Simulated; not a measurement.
# Calculations on TaNH3BrCl4

### Relaxation

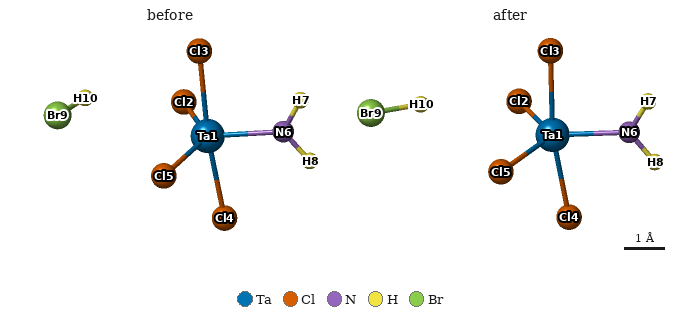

The structure of TaNH3BrCl4 before (left) and after (right) a relaxation, at one scale.

A ball-and-stick model, seen at a tilt.

The run was meant to prepare an end point of a later path (reaction) calculation, from a guessed geometry; whether the relaxed structure still is that end point isn't judged here.

Level of theory: RKS PBE/def2-SVP.

Input file:
```yaml
crystal:
  periodic: [false, false, false]
  atoms:
    - { symbol: Ta, position_ang: [-0.089396, -0.136441, 0.083256] }
    - { symbol: Cl, position_ang: [2.332463, -0.396194, 0.247862] }
    - { symbol: Cl, position_ang: [-0.285123, -0.452654, 2.395791] }
    - { symbol: Cl, position_ang: [0.145418, -0.063178, -2.250524] }
    - { symbol: Cl, position_ang: [-1.584012, 1.634545, 0.05351] }
    - { symbol: "N", position_ang: [-1.049164, -1.822788, -0.147902] }
    - { symbol: H, position_ang: [-1.424661, -2.372136, 0.633552] }
    - { symbol: H, position_ang: [-1.263502, -2.238988, -1.058729] }
    - { symbol: Br, position_ang: [1.621006, 3.068688, 1.36309] }
    - { symbol: H, position_ang: [2.647772, 1.984147, 1.156294] }
basis:
  gaussian: { orbitals: def2-SVP }
hamiltonian:
  xc: pbe
relax:
  f_tol: 0.03
  max_steps: 50
```

Launched with:
```bash
dft run input.yaml --threads 4 --pin off --max-ram 5120MiB --backend cpu --events-out ev --progress --plain --runs-dir out
```

Summarise the run.

Over 8 geometry steps the energy falls by 2.96 kcal/mol. Largest force component: 0.93 eV/Å at the start, 0.022 eV/Å at the end. The largest move after the best rigid fit is that of Br9, 0.82 Å. By element the largest moves are Br 0.82 Å, Cl 0.31 Å, H 0.24 Å, N 0.15 Å, Ta 0.14 Å. Among the contacts that change: Ta1–Cl2 2.441 → 2.345 Å, Br9–H10 1.508 → 1.442 Å, Ta1–N6 1.954 → 1.966 Å, Ta1–Cl5 2.318 → 2.312 Å. Bond angles that change, for instance: Cl2–Ta1–Cl5 136.2° → 124.0°, Cl5–Ta1–N6 109.9° → 117.0°, Cl2–Ta1–N6 113.8° → 119.0°. Cost: 32 s on 4 threads of Arm Neoverse V2 (shared host), peak memory 0.29 GiB.

Limits of the set-up: the start holds two separate molecules, 2.6 Å apart at their closest, whose relative position is a soft coordinate and is computed without a dispersion correction.

### Relaxation

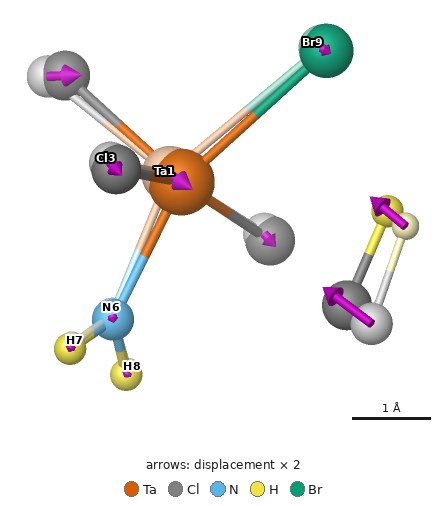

This is a relaxation of TaNH₃BrCl₄. The starting structure is drawn faded, the final one solid; purple arrows show the displacements, magnified 2 times. The two geometries are superimposed by the best rigid fit.

A ball-and-stick model, seen at a tilt.

The run was meant to prepare an end point of a later path (reaction) calculation, from a guessed geometry; whether the relaxed structure still is that end point isn't judged here.

Level of theory: RKS PBE/def2-SVP.

The input:
```yaml
crystal:
  periodic: [false, false, false]
  atoms:
    - { symbol: Ta, position_ang: [-0.533916, 0.508263, 0.256809] }
    - { symbol: Cl, position_ang: [2.88492, -0.806356, 0.452368] }
    - { symbol: Cl, position_ang: [-0.454268, -0.047468, 2.529015] }
    - { symbol: Cl, position_ang: [0.067085, 0.553365, -2.001492] }
    - { symbol: Cl, position_ang: [-2.636519, 1.399974, 0.134856] }
    - { symbol: "N", position_ang: [-0.775351, -1.433433, -0.027871] }
    - { symbol: H, position_ang: [-0.869544, -2.115017, 0.733175] }
    - { symbol: H, position_ang: [-0.680278, -1.898352, -0.938117] }
    - { symbol: Br, position_ang: [1.087009, 2.523795, 0.716484] }
    - { symbol: H, position_ang: [2.96166, 0.520228, 0.620973] }
basis:
  gaussian: { orbitals: def2-SVP }
hamiltonian:
  xc: pbe
relax:
  f_tol: 0.03
  max_steps: 50
```

Launched with:
```bash
dft run input.yaml --threads 4 --pin off --max-ram 5120MiB --backend cpu --events-out ev --progress --plain --runs-dir out
```

### Atoms of which element are displaced furthest, and by how much?

Chlorine: up to 0.45 Å, against 0.33 Å for hydrogen.

### What happened in the run?

Cl2 moves most after the best rigid fit: 0.45 Å. Largest moves by element: Cl 0.45 Å, H 0.33 Å, Ta 0.20 Å, Br 0.08 Å, N 0.05 Å. Among the contacts that change: Ta1–Cl2 3.668 → 3.020 Å, Ta1–H10 3.515 → 3.031 Å, Cl2–Br9 3.794 → 3.418 Å, Ta1–Br9 2.627 → 2.586 Å. Among the angles between lasting bonds that change: N6–Ta1–Br9 148.6° → 156.1°, Cl5–Ta1–Br9 106.1° → 100.1°, Cl3–Ta1–Cl4 159.0° → 162.3°. The energy falls by 1.84 kcal/mol in 12 accepted moves (13 points after the start). Largest force component: 0.9 eV/Å at the start, 0.011 eV/Å at the end. The line search rejected the trial step at point 3 of the run, counted from 0. Cost: 43 s on 4 threads of Arm Neoverse V2, with other jobs on the host, peak memory 0.29 GiB.

Limits of the set-up: the start holds two separate molecules, 2.7 Å apart at their closest, whose relative position is a soft coordinate and is computed without a dispersion correction.

### Path

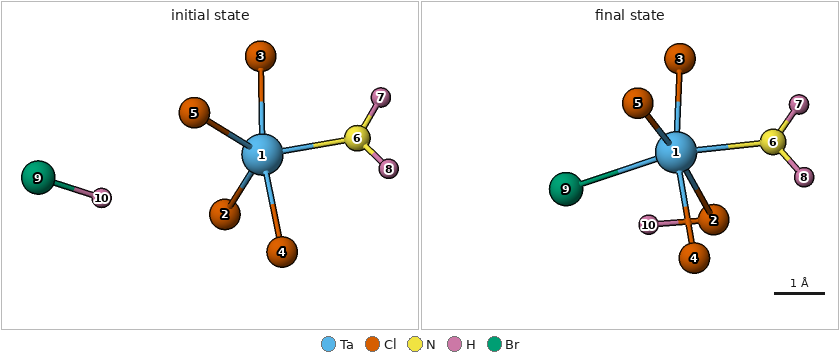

The two relaxed end points of a path for TaNH3BrCl4, made up at the start of TaNH2Cl4 and HBr. A ball-and-stick model, seen at a tilt.

Theory: RKS PBE/def2-SVP.

Set-up: 7 movable images; climbing image; force threshold 0.05 eV/Å; iteration limit 60.

Start:
```xyz
10

Ta   -0.1694   -0.2462    0.0960
Cl    2.1590   -0.2355    0.3727
Cl   -0.4899   -0.6789    2.3798
Cl    0.0609   -0.1637   -2.2388
Cl   -1.4851    1.6540    0.1490
N    -1.0864   -1.9596   -0.2033
H    -1.4656   -2.5427    0.5496
H    -1.2646   -2.3558   -1.1317
Br    2.2750    3.5567    1.4211
H     2.5168    2.1766    1.0816
```

End:
```xyz
10

Ta   -0.3424    0.4442    0.2565
Cl    2.4573   -0.6550    0.5292
Cl   -0.4408   -0.1518    2.5227
Cl    0.2673    0.5287   -2.0066
Cl   -2.3867    1.4666    0.0903
N    -0.7402   -1.4703   -0.0934
H    -0.9042   -2.1671    0.6421
H    -0.6463   -1.9182   -1.0120
Br    1.1450    2.4900    0.7963
H     2.6418    0.6380    0.7513
```

Question: Predict the minimum-energy path and its barrier.

Answer: Forward barrier 17.8 kJ/mol, backward barrier 8.5 kJ/mol, with image 6 at the top; the reaction energy is +9.2 kJ/mol. Breaking: Br9–H10 (1.44 → 1.72 at the top → 2.38 Å). Forming: Cl2–H10 (2.54 → 1.57 at the top → 1.32 Å), Ta1–Br9 (4.71 → 2.80 at the top → 2.59 Å). The band converged in 22 iterations, with a climbing image at the top.

Energies of the converged images:

```
image  path (Å)  E (kJ/mol)
    0      0.00         0.0
    1      0.55         0.2
    2      1.09         2.7
    3      1.64         2.8
    4      2.19         2.1
    5      2.73         7.1
    6      3.28        17.8
    7      3.71        12.0
    8      4.14         9.2
```

The geometry at the top of the path:

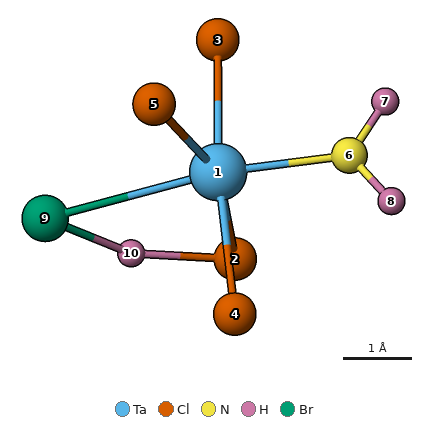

Limits of the set-up: the start holds two separate molecules, 2.5 Å apart at their closest, whose relative position is a soft coordinate and is computed without a dispersion correction.
